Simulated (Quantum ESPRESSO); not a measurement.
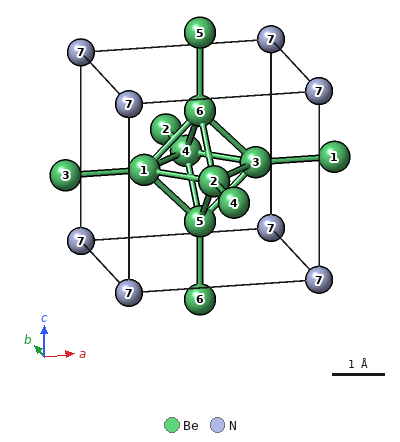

Figure 1. The input geometry (ball-and-stick view of the cell of the calculation, seen slightly off an axis; bonded neighbours outside the cell are drawn too; atoms are numbered from 1 in the order of the input). An atom can appear more than once, as a periodic image.

Be6N: band-structure run

Be6N (Pm-3m, 7 atoms in the cell), set up with Kohn-Sham DFT of a periodic cell, LDA, PseudoDojo 0.5 SR PBE stringent (Quantum ESPRESSO 7.5).

The structure was made by swapping elements on the sites of another compound; it need not be a known phase.

Input file
```
&CONTROL
  calculation = 'scf'
  prefix = 'pwscf'
  outdir = './tmp'
  pseudo_dir = './pseudo'
  tprnfor = .true.
  tstress = .true.
  disk_io = 'low'
/
&SYSTEM
  ibrav = 0
  nat = 7
  ntyp = 2
  ecutwfc = 106
  nbnd = 22
  input_dft = 'pz'
  occupations = 'smearing'
  smearing = 'mv'
  degauss = 0.00734986
&ELECTRONS
  conv_thr = 1.4d-09
  electron_maxstep = 75
  mixing_beta = 0.5
/
ATOMIC_SPECIES
Be     9.0122 Be.upf
N     14.0070 N.upf
CELL_PARAMETERS angstrom
   3.7989474000    0.0000000000    0.0000000000
   0.0000000000    3.7989474000    0.0000000000
   0.0000000000    0.0000000000    3.7989474000
ATOMIC_POSITIONS crystal
Be     0.2070000000    0.5000000000    0.5000000000
Be     0.5000000000    0.2070000000    0.5000000000
Be     0.7930000000    0.5000000000    0.5000000000
Be     0.5000000000    0.7930000000    0.5000000000
Be     0.5000000000    0.5000000000    0.2070000000
Be     0.5000000000    0.5000000000    0.7930000000
N      0.0000000000    0.0000000000    0.0000000000
K_POINTS automatic
7 7 7 0 0 0
```

Launch command:
```bash
OMP_NUM_THREADS=1 pw.x -in pw.in > pw.out
```

Output
```
This program is part of the open-source Quantum ESPRESSO suite
     for quantum simulation of materials; please cite
         "P. Giannozzi et al., J. Phys.:Condens. Matter 21 395502 (2009);
         "P. Giannozzi et al., J. Phys.:Condens. Matter 29 465901 (2017);
         "P. Giannozzi et al., J. Chem. Phys. 152 154105 (2020);
          URL
     in publications or presentations arising from this work. More details at

 %%%%%%%%%%%%%%%%%%%%%%%%%%%%%%%%%%%%%%%%%%%%%%%%%%%%%%%%%%%%%%%%%%%%%%%%%%%%%%
     Error in routine  read_namelists (1):
      bad line in namelist &system: "&ELECTRONS" (error could be in the previous line)
 %%%%%%%%%%%%%%%%%%%%%%%%%%%%%%%%%%%%%%%%%%%%%%%%%%%%%%%%%%%%%%%%%%%%%%%%%%%%%%

     stopping ...
```

What the run reported

| quantity | value |
| --- | --- |
| outcome | refused by the program |
| space group (tolerance 0.01 Å) | Pm-3m (221) |
| hardware | 1 thread of AMD EPYC (Zen 5), 16 GiB of memory available, shared host |

Some settings of this run were drawn to be unusual or wrong. The program refused the input: “read_namelists (1): bad line in namelist &system: "&ELECTRONS" (error could be in the previous line)”

The LDA band structure behind this (7 atoms in its input) lasted 0.01 s of wall time on one thread of AMD EPYC 9R45 (Zen 5). The machine was shared, so the time is rough.
